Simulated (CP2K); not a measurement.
## Inner-shell spectrum of tetramethylammonium

Aim: the absorption lines of gas-phase tetramethylammonium (N K edge), atom by atom, and how they depend on functional, basis and the core-level correction.

Main program and level: CP2K 2026.2; linear-response TDDFT with core-valence separation, all-electron GAPW.

## Step 1: Set-up

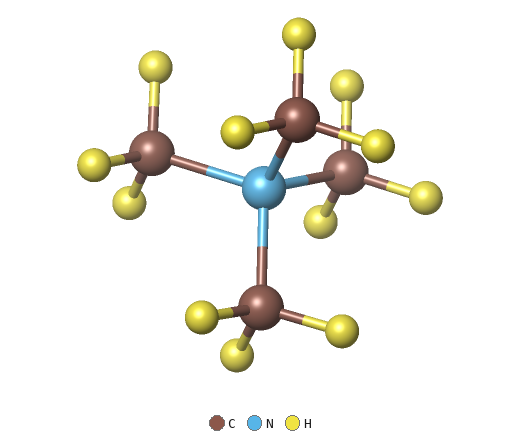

Start, viewed from a free direction; carbon brown, nitrogen blue, hydrogen yellow.

Bond lengths: C1–N2 1.522 Å, N2–C3 1.522 Å, N2–C4 1.522 Å, N2–C5 1.522 Å, C1–H6 1.094 Å, C1–H7 1.094 Å, C1–H8 1.094 Å, C3–H9 1.094 Å, C3–H10 1.094 Å, C3–H11 1.094 Å, C4–H12 1.094 Å, C4–H13 1.094 Å, C4–H14 1.094 Å, C5–H15 1.094 Å. Angles: C1–N2–C3 109.5°, C1–N2–C4 109.5°, C1–N2–C5 109.5°, C3–N2–C4 109.5°, C3–N2–C5 109.5°, C4–N2–C5 109.5°, N2–C1–H6 108.5°, N2–C1–H7 108.5°, N2–C1–H8 108.5°, H6–C1–H7 110.5°, H6–C1–H8 110.5°, H7–C1–H8 110.5°, N2–C3–H9 108.5°, N2–C3–H10 108.5°.

## Step 2: Relaxing the start structure

The start structure is a rough guess, built from the bonding pattern.

run.inp

```
&GLOBAL
  PROJECT mol
  RUN_TYPE GEO_OPT
  PRINT_LEVEL LOW
  PREFERRED_DIAG_LIBRARY SCALAPACK
&END GLOBAL
&MOTION
  &GEO_OPT
    OPTIMIZER BFGS
    MAX_ITER 60
    MAX_FORCE 6.0E-4
    MAX_DR 6.0E-3
    RMS_DR 3.0E-3
  &END GEO_OPT
&END MOTION
&FORCE_EVAL
  &DFT
    BASIS_SET_FILE_NAME BASIS_MOLOPT_UZH
    POTENTIAL_FILE_NAME POTENTIAL_UZH
    CHARGE 1
    &MGRID
      CUTOFF 320
      REL_CUTOFF 40
    &END MGRID
    &POISSON
      PERIODIC NONE
      PSOLVER WAVELET
    &END POISSON
    &SCF
      EPS_SCF 1.0E-6
      MAX_SCF 60
    &END SCF
    &XC
      &XC_FUNCTIONAL PBE
      &END XC_FUNCTIONAL
    &END XC
  &END DFT
  &SUBSYS
    &CELL
      ABC 12 12 12
      PERIODIC NONE
    &END CELL
    &TOPOLOGY
      &CENTER_COORDINATES
      &END CENTER_COORDINATES
    &END TOPOLOGY
    &COORD
      C    -0.260600   -0.645000   -1.353700
      N    -0.000000    0.000000   -0.000000
      C     0.067700    1.511700   -0.162900
      C    -1.127700   -0.357100    0.957600
      C     1.320700   -0.509700    0.558900
      H    -1.212200   -0.267700   -1.739700
      H    -0.306100   -1.729600   -1.217700
      H     0.558400   -0.378100   -2.028100
      H     0.255300    1.957800    0.818200
      H    -0.888300    1.860000   -0.564900
      H     0.882400    1.749600   -0.853300
      H    -2.067700    0.016300    0.540600
      H    -1.161500   -1.445500    1.062600
      H    -0.924100    0.114200    1.923800
      H     1.254000   -1.596100    0.669200
      H     2.118500   -0.244600   -0.141100
      H     1.491400   -0.036400    1.530400
    &END COORD
    &KIND C
      BASIS_SET TZV2P-MOLOPT-PBE-GTH-q4
      POTENTIAL GTH-PBE-q4
    &END KIND
    &KIND N
      BASIS_SET TZV2P-MOLOPT-PBE-GTH-q5
      POTENTIAL GTH-PBE-q5
    &END KIND
    &KIND H
      BASIS_SET TZV2P-MOLOPT-PBE-GTH-q1
      POTENTIAL GTH-PBE-q1
    &END KIND
  &END SUBSYS
&END FORCE_EVAL
```

Run with:

```bash
OMP_NUM_THREADS=2 cp2k.psmp -i run.inp -o run.out
```

Numbers of over 12 decimals in the logs are rounded to 6 here.

What it wrote:

```text
 [... set-up and first SCF ...]
    13 DIIS/Diag.  0.12E-05    1.5     0.00000065       -39.6061230993 -2.64E-12
  *** SCF run converged in    13 steps ***
  Electronic density on regular grids:        -32.0000000000        0.0000000000
  Core density on regular grids:               32.9999999976       -0.0000000024
  Total charge density on r-space grids:        0.9999999977
  Total charge density g-space grids:           0.9999999977
  Overlap energy of the core charge distribution:               3.46438e-06
[...]
Total charge density on r-space grids:        0.9999999977
  Total charge density g-space grids:           0.9999999977
  Overlap energy of the core charge distribution:               3.38942e-06
  Self energy of the core charge distribution:                -95.050015
  Core Hamiltonian energy:                                     29.848551
  Hartree energy:                                              39.184771
  Exchange-correlation energy:                                -13.589843
  Total energy:                                               -39.606533
 ENERGY| Total FORCE_EVAL ( QS ) energy [hartree]            -39.606533
```

Wall time 95 s (2 threads of Arm Neoverse V2, shared host); peak memory 1 GiB.

The optimisation converged. Bond lengths (Å): C1–N2 1.507, N2–C3 1.509, N2–C4 1.508, N2–C5 1.509, C–H 1.095.

## Step 3: N K edge, PBEh(45%), aug-cc-pVDZ

One atom of each bonding pattern is excited: N2 (bonded to 4 C).

run.inp

```
&GLOBAL
  PROJECT mol
  RUN_TYPE ENERGY
  PRINT_LEVEL LOW
  PREFERRED_DIAG_LIBRARY SCALAPACK
&END GLOBAL
&FORCE_EVAL
  &DFT
    BASIS_SET_FILE_NAME EMSL_BASIS_SETS
    POTENTIAL_FILE_NAME POTENTIAL
    AUTO_BASIS RI_XAS MEDIUM
    CHARGE 1
    &MGRID
      CUTOFF 300
      REL_CUTOFF 50
      NGRIDS 5
    &END MGRID
    &QS
      METHOD GAPW
    &END QS
    &POISSON
      PERIODIC NONE
      PSOLVER WAVELET
    &END POISSON
    &SCF
      SCF_GUESS ATOMIC
      EPS_SCF 1.0E-07
      MAX_SCF 60
    &END SCF
    &XC
      &XC_FUNCTIONAL
        &HYB_GGA_XC_PBEH
          _BETA 0.45
        &END HYB_GGA_XC_PBEH
      &END XC_FUNCTIONAL
      &HF
        FRACTION 0.45
        &MEMORY
          MAX_MEMORY 6000
        &END MEMORY
      &END HF
    &END XC
    &XAS_TDP
      &DONOR_STATES
        DEFINE_EXCITED BY_INDEX
        ATOM_LIST 2
        STATE_TYPES 1s
        N_SEARCH 5
        LOCALIZE
      &END DONOR_STATES
      TAMM_DANCOFF T
      N_EXCITED 30
      GRID N 150 200
      &KERNEL
        RI_REGION 3
        &XC_FUNCTIONAL
          &HYB_GGA_XC_PBEH
            _BETA 0.45
          &END HYB_GGA_XC_PBEH
        &END XC_FUNCTIONAL
        &EXACT_EXCHANGE
          FRACTION 0.45
        &END EXACT_EXCHANGE
      &END KERNEL
    &END XAS_TDP
    &LOCALIZE
    &END LOCALIZE
  &END DFT
  &SUBSYS
    &CELL
      ABC 13 13 13
      PERIODIC NONE
    &END CELL
    &TOPOLOGY
      &CENTER_COORDINATES
      &END CENTER_COORDINATES
    &END TOPOLOGY
    &COORD
      C    -0.259993   -0.639581   -1.342211
      N    -0.002764   -0.002699   -0.000991
      C     0.067412    1.496443   -0.162314
      C    -1.117595   -0.354611    0.950782
      C     1.308201   -0.504272    0.552680
      H    -1.210726   -0.265214   -1.734945
      H    -0.305632   -1.725835   -1.214417
      H     0.557702   -0.374990   -2.020683
      H     0.255875    1.949348    0.816750
      H    -0.885813    1.855057   -0.563940
      H     0.882077    1.741673   -0.851452
      H    -2.062052    0.017251    0.540441
      H    -1.157122   -1.442933    1.061660
      H    -0.917397    0.115839    1.918967
      H     1.251358   -1.591551    0.667383
      H     2.111576   -0.240825   -0.142960
      H     1.484892   -0.033102    1.525249
    &END COORD
    &KIND C
      BASIS_SET aug-cc-pVDZ
      POTENTIAL ALL
    &END KIND
    &KIND N
      BASIS_SET aug-cc-pVDZ
      POTENTIAL ALL
    &END KIND
    &KIND H
      BASIS_SET aug-cc-pVDZ
      POTENTIAL ALL
    &END KIND
  &END SUBSYS
&END FORCE_EVAL
```

What it wrote:

```text
[banner, memory and clock lines left out]
 [... set-up lines ...]
 [... banner ...]
 TOTAL NUMBERS AND MAXIMUM NUMBERS
  Total number of            - Atomic kinds:                                   3
                             - Atoms:                                         17
                             - Shell sets:                                   100
                             - Shells:                                       105
                             - Primitive Cartesian functions:                169
                             - Cartesian basis functions:                    233
                             - Spherical basis functions:                    223
  Maximum angular momentum of the orbital basis functions:                     2
 SCF PARAMETERS         Density guess:                                    ATOMIC
                        max_scf:                                              60
                        max_scf_history:                                       0
                        max_diis:                                              4
                        eps_scf:                                        1.00E-07
                        eps_scf_history:                                0.00E+00
                        eps_diis:                                       1.00E-01
                        eps_eigval:                                     1.00E-05
                        level_shift [a.u.]:                             0.000000
                        Mixing method:                           DIRECT_P_MIXING
                        No outer SCF
 Extrapolation method: initial_guess
 Number of electrons:                                                         42
 Number of occupied orbitals:                                                 21
 Number of molecular orbitals:                                                21
 Number of orbital functions:                                                223
 Number of independent orbital functions:                                    223
 SCF WAVEFUNCTION OPTIMIZATION
  Step     Update method      Time    Convergence         Total energy    Change
     1 P_Mix/Diag. 0.40E+00   21.4     4.90833037      -212.1792290269 -2.12E+02
     2 P_Mix/Diag. 0.40E+00    4.0     2.96026385      -212.6765802535 -4.97E-01
     3 P_Mix/Diag. 0.40E+00    4.0     1.93522846      -213.1003208214 -4.24E-01
     4 P_Mix/Diag. 0.40E+00    4.0     1.25778195      -213.4083553392 -3.08E-01
     5 P_Mix/Diag. 0.40E+00    4.0     0.80586890      -213.6134984068 -2.05E-01
     6 P_Mix/Diag. 0.40E+00    4.0     0.50825013      -213.7441320338 -1.31E-01
     7 P_Mix/Diag. 0.40E+00    4.0     0.31547915      -213.8253149503 -8.12E-02
     8 P_Mix/Diag. 0.40E+00    4.0     0.19265718      -213.8750688384 -4.98E-02
     9 P_Mix/Diag. 0.40E+00    4.0     0.11563355      -213.9053118516 -3.02E-02
    10 P_Mix/Diag. 0.40E+00    4.0     0.06807759      -213.9236045773 -1.83E-02
    11 DIIS/Diag.  0.38E-03    3.9     0.03269545      -213.9346357759 -1.10E-02
    12 DIIS/Diag.  0.12E-04    4.0     0.00047796      -213.9512685393 -1.66E-02
    13 DIIS/Diag.  0.51E-05    4.0     0.00014179      -213.9512685396 -3.23E-10
    14 DIIS/Diag.  0.84E-06    4.0     0.00004131      -213.9512685397 -8.82E-11
    15 DIIS/Diag.  0.26E-06    4.0     0.00000141      -213.9512685397 -2.59E-12
    16 DIIS/Diag.  0.64E-07    4.0     0.00000051      -213.9512685397 -1.71E-13
    17 DIIS/Diag.  0.50E-07    4.0     0.00000007      -213.9512685397  8.53E-14
  *** SCF run converged in    17 steps ***
  Electronic density on regular grids:        -32.5767911152        9.4232088848
  Core density on regular grids:               43.0000000000       -0.0000000000
  Hard and soft densities (Lebedev):         -233.6540603248     -224.2308511982
  Total Rho_soft + Rho1_hard - Rho1_soft      -42.0000002418
  Total charge density (r-space):               0.9999997582
  Total Rho_soft + Rho0_soft (g-space):         0.9999996809
  Overlap energy of the core charge distribution:               9.30828e-06
  Self energy of the core charge distribution:               -181.176251
  Core Hamiltonian energy:                                    -30.957341
  Hartree energy:                                              70.876652
  Exchange-correlation energy:                                 -8.236070
  Hartree-Fock Exchange energy:                               -14.102905
  GAPW| Exc from hard and soft atomic rho1:                   -10.256475
  GAPW| local Eh = 1 center integrals:                        -40.098889
  Total energy:                                              -213.951269
  !===========================================================================!
  !                              XAS TDP                                      !
  !    Starting TDDFPT driven X-rays absorption spectroscopy calculations     !
  !===========================================================================!
  # Create and initialize the XAS_TDP environment
 LOCALIZE| The spread relative to a set of orbitals is computed
 LOCALIZE| Orbitals to be localized: Those with index between          1 and        5
 LOCALIZE| Spread defined by the Berry phase operator
 LOCALIZE| Optimal unitary transformation generated by Jacobi algorithm
  XAS_TDP| Reference calculation: Restricted Closed-Shell Kohn-Sham
  XAS_TDP| Tamm-Dancoff Approximation (TDA): On
  XAS_TDP| Transition Dipole Representation: VELOCITY
  XAS_TDP| EPS_PGF_XAS: 1.0E-05 (= EPS_PGF_ORB)
  XAS_TDP| EPS_FILTER: 1.0E-10
  XAS_TDP| Radial Grid(s) Info: Kind,  na,  nr
                                   N, 150, 200
  XAS_TDP| RI Region's Radius:  3.00 Ang
  XAS_TDP| XC Kernel Functional(s) used for the kernel:
 [... set-up lines ...]
  XAS_TDP| Exact Exchange Kernel: Yes
  EXACT_EXCHANGE| Scale: 0.450
  EXACT_EXCHANGE| Potential : Coulomb
  EXACT_EXCHANGE| EPS_SCREENING: 1.0E-08
  XAS_TDP| Overlap matrix occupation:  1.00
  # Localizing core orbitals for better identification
    Spread Functional     sum_in -w_i ln(|z_in|^2)    sum_in w_i(1-|z_in|^2)
                          sum_in w_i(1-|z_in|^2)/n
    Initial Spread (Berry) :                 4.2373547285        4.1573890798
                                             0.8314778160
    Localization by iterative Jacobi rotation
    Localization  for spin   1 converged in      3 iterations
    Spread Functional     sum_in -w_i ln(|z_in|^2)    sum_in w_i(1-|z_in|^2)
                          sum_in w_i(1-|z_in|^2)/n
    Total Spread (Berry) :                   0.4645716885        0.4640947766
                                             0.0928189553
  # Diagonalize localized MOs wrt the KS matrix in the subspace of each excited
    atom for better donor state identification.
  # Assign the relevant subset of the    5  lowest energy MOs to excited atoms
                    Associated    Associated        Distance to   MO spread (Ang^2)
  Spin  MO index    atom index     atom kind    MO center (Ang)   -w_i ln(|z_ij|^2)
     1         1             2             N          1.337E-07           1.984E-02
  # Integrating the xc kernel on the atomic grids ...
      Excited atom, natoms in RI_REGION:
                 2                   17
  # Computing the RI 3-center Coulomb integrals ...
  # Computing the RI 3-center Exchange integrals for batch    1(/   1) of 1 atoms of kind: N
  # Start of calculations for donor state of type 1s for atom   2 of kind N
    The following localized MO(s) have been associated with the donor state(s)
    based on the overlap with the components of a minimal STO basis:
                                             Spin   MO index     overlap(sum)
                                                1          1          1.00376
    The next best overlap for spin 1 is 0.00000 for MO with index    1
    Mulliken population analysis retricted to the associated MO(s) yields:
                                                  Spin  MO index     charge
                                                     1         1      1.005
    Calculations done:
    First singlet XAS excitation energy (eV):                402.278487
  !===========================================================================!
  !     End of TDDFPT driven X-rays absorption spectroscopy calculations      !
  !===========================================================================!
 ENERGY| Total FORCE_EVAL ( QS ) energy [hartree]           -213.951269
```

It took 92 s on 2 threads; peak memory 2.5 GiB; 2.8 min of CPU time.

223 basis functions. The leading line of an atom is its first one with 35 % of the strongest within 2.5 eV of its lowest line over the strength cut. The first lines with a strength over 0.0015, states within 0.01 eV together:

```
              atom  energy (eV)  states  strength, one atom
N2 (bonded to 4 C)       402.51       1              0.0517
                         402.54       1              0.0515
                         402.56       1              0.0514
                         404.40       3              0.0040
                         405.07       3              0.0074
                         406.88       3              0.0100
                         408.05       3              0.0123
```

On this uncorrected scale the thresholds (GW2X ionisation energy less its shift, from the run below) lie at N2 409.0 eV; lines above them are discretised continuum.

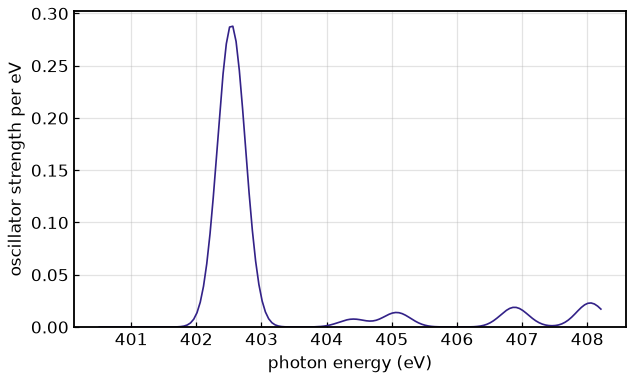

The N K spectrum of all atoms, Gaussian full width 0.5 eV.

## Step 4: GW2X correction, N K edge

Changed: GW2X switched on. The orbitals of the earlier run with this functional and basis are copied in, so most of the SCF is skipped.

run.inp, as its differences from that of step 3:

```diff
@@ -25,3 +25,3 @@
     &SCF
-      SCF_GUESS ATOMIC
+      SCF_GUESS RESTART
       EPS_SCF 1.0E-07
@@ -64,2 +64,4 @@
       &END KERNEL
+      &GW2X
+      &END GW2X
     &END XAS_TDP
```

What it wrote:

```text
 [... SCF ...]
 Total energy:                                              -213.951269
 [...]
  # Start of calculations for donor state of type 1s for atom   2 of kind N
    The following localized MO(s) have been associated with the donor state(s)
    based on the overlap with the components of a minimal STO basis:
                                             Spin   MO index     overlap(sum)
                                                1          1          1.00376
    The next best overlap for spin 1 is 0.00000 for MO with index    1
    Mulliken population analysis retricted to the associated MO(s) yields:
                                                  Spin  MO index     charge
                                                     1         1      1.005
    - GW2X correction for donor MO with spin  1 and MO index    1:
                             iteration                convergence (eV)
                                     1                       15.533791
                                     2                        2.987977
                                     3                        0.046695
                                     4                        0.000010
      Final GW2X shift for this donor MO (eV):   4.188194
    Calculations done:
    First singlet XAS excitation energy (eV):                406.466682
    Ionization potentials for XPS (GW2X):                    413.203373
  !===========================================================================!
  !     End of TDDFPT driven X-rays absorption spectroscopy calculations      !
  !===========================================================================!
 ENERGY| Total FORCE_EVAL ( QS ) energy [hartree]           -212.695607
```

Run time: 32 s. Hardware: 2 threads; peak memory 2.7 GiB.

The closing ENERGY line (-212.696 Ha) differs from the SCF total energy (-213.951 Ha); it is printed after the GW2X step and isn't used here.

Against PBEh(45%) in aug-cc-pVDZ, the leading line moves by +4.19 eV, to 406.70 eV.

```
atom  GW2X shift (eV)  core ionisation energy (eV)  leading line (eV)  term value (eV)
  N2             4.19                       413.20             406.70             6.50
```

## Step 5: Another functional, N K edge

Changed: functional from PBEh(45%) to PBE0.

run.inp, as its differences from that of step 3:

```diff
@@ -32,3 +32,2 @@
         &HYB_GGA_XC_PBEH
-          _BETA 0.45
         &END HYB_GGA_XC_PBEH
@@ -36,3 +35,3 @@
       &HF
-        FRACTION 0.45
+        FRACTION 0.25
         &MEMORY
@@ -57,3 +56,2 @@
           &HYB_GGA_XC_PBEH
-            _BETA 0.45
           &END HYB_GGA_XC_PBEH
@@ -61,3 +59,3 @@
         &EXACT_EXCHANGE
-          FRACTION 0.45
+          FRACTION 0.25
         &END EXACT_EXCHANGE
```

What it wrote:

```text
 [... SCF ...]
 Total energy:                                              -213.912885
 [...]
  # Start of calculations for donor state of type 1s for atom   2 of kind N
    The following localized MO(s) have been associated with the donor state(s)
    based on the overlap with the components of a minimal STO basis:
                                             Spin   MO index     overlap(sum)
                                                1          1          1.00480
    The next best overlap for spin 1 is 0.00000 for MO with index    1
    Mulliken population analysis retricted to the associated MO(s) yields:
                                                  Spin  MO index     charge
                                                     1         1      1.006
    Calculations done:
    First singlet XAS excitation energy (eV):                394.692415
  !===========================================================================!
  !     End of TDDFPT driven X-rays absorption spectroscopy calculations      !
  !===========================================================================!
 ENERGY| Total FORCE_EVAL ( QS ) energy [hartree]           -213.912885
```

Elapsed: 88 s, on 2 threads; peak memory 2.6 GiB.

Against PBEh(45%) in aug-cc-pVDZ, the leading line moves by -6.84 eV, to 395.67 eV; the strength of N2's goes from 0.0517 to 0.0291.

(Continued in part 2 of 3.)

[Banner, clock and machine lines of the logs are left out without a mark of their own.]

[Logs are printed without paths, hosts, clocks, repeated set-up lines and the standing remarks that a program may print on its own settings, such as how far it seeks lower states.]

[Hosts, paths, dates, database ids (printed as entryN), source tags and the programs' standing remarks are cut or masked in the printed files.]
